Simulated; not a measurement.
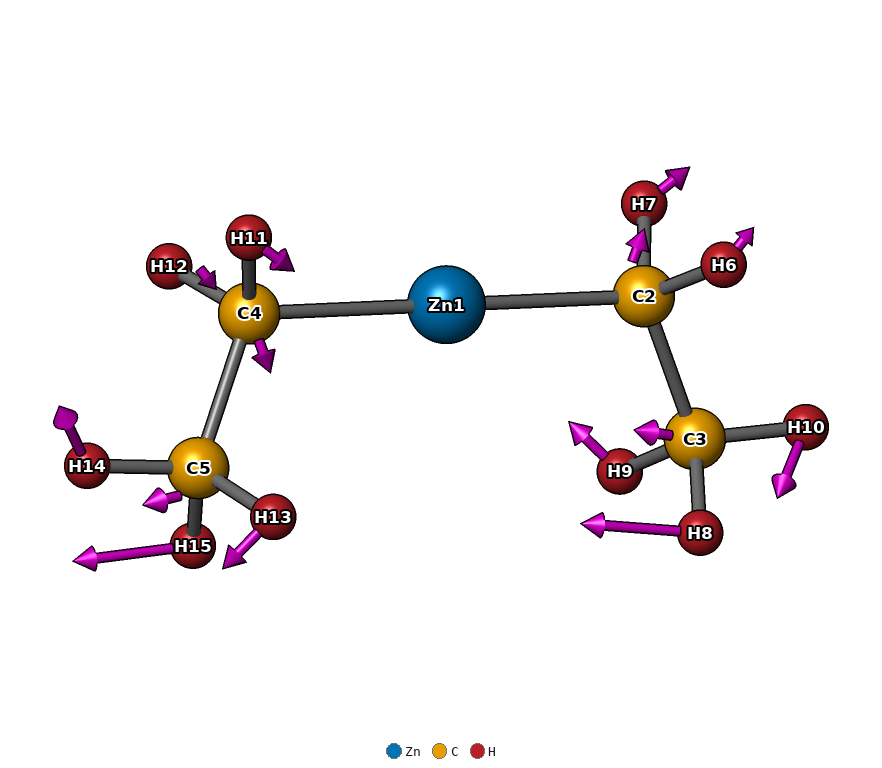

The arrows show one normal mode. Harmonic vibrations computed with RKS PBE0-D4/def2-TZVP at a stationary point of the same level.

Q: Estimate its harmonic wavenumber.

A: 195 cm⁻¹; it is mode 4 of 39 counted from the lowest.

Run time: the PBE0-D4/def2-TZVP vibrational analysis behind this took 1.7 min (wall time) on one NVIDIA H100 GPU, with 4 threads of AMD EPYC 7R13. Shared host and GPU; development build.
